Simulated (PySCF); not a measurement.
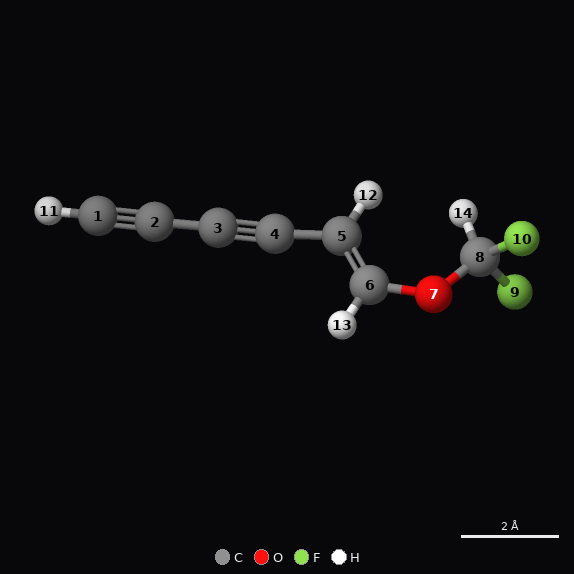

Orthographic view with a scale bar. Geometry: an image of a reaction path computed with GFN2-xTB, not a minimum.

Reconstruct the coordinates (Å) as seen: x to the right, y up, z towards the viewer, origin at the mean of the atomic positions.

```xyz
14
C7H4F2O
C   -4.82   0.63  -0.98
C   -3.65   0.51  -0.73
C   -2.33   0.38  -0.46
C   -1.15   0.26  -0.20
C    0.23   0.21   0.03
C    0.81  -0.81   0.67
O    2.14  -1.00   0.96
C    3.10  -0.23   0.41
F    3.82  -0.95  -0.48
F    3.96   0.16   1.37
H   -5.85   0.73  -1.19
H    0.78   1.06  -0.35
H    0.24  -1.64   1.06
H    2.75   0.68  -0.11
```

Time and hardware: the PBE0/pcSseg-1 NMR shielding run behind this (14 atoms in its input) needed 22 s of wall time on one thread of Intel Xeon Platinum 8375C, with a peak memory of 1 GiB. The host was shared with other jobs.
